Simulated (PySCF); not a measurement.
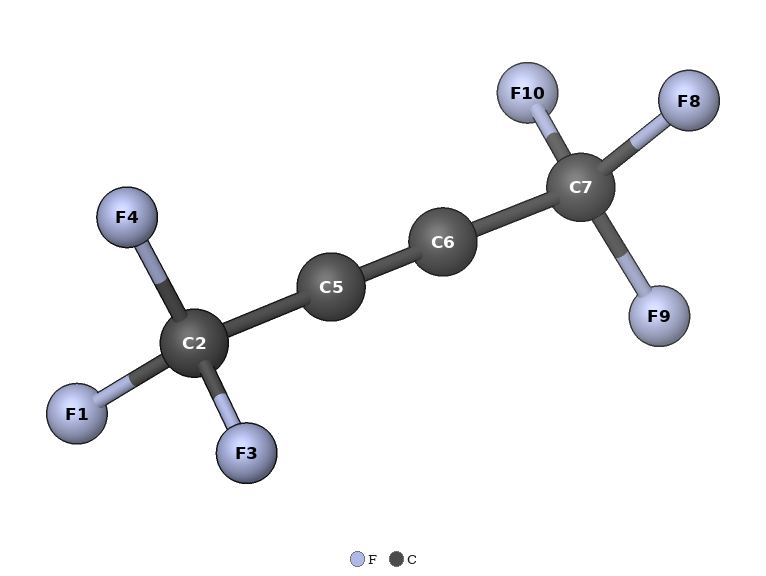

Atoms carry their numbers in the input. The computed structure is the end point of a PBE0-D3(BJ)/def2-TZVP optimisation. No frequency run is at hand to confirm it as a minimum.

Give the bond lengths.

| bond | length (Å) | order |
| --- | --- | --- |
| F1–C2 | 1.331 | single |
| C2–F3 | 1.332 | single |
| C2–F4 | 1.331 | single |
| C2–C5 | 1.467 | single |
| C5–C6 | 1.194 | triple |
| C6–C7 | 1.467 | single |
| C7–F8 | 1.332 | single |
| C7–F9 | 1.332 | single |
| C7–F10 | 1.332 | single |

Cost: the PBE0-D3(BJ)/def2-TZVP geometry optimisation behind this (10 atoms in its input) needed 3.5 min of wall time on one thread of AMD EPYC 9R45, with a peak memory of 1.7 GiB. The host was shared with other jobs.
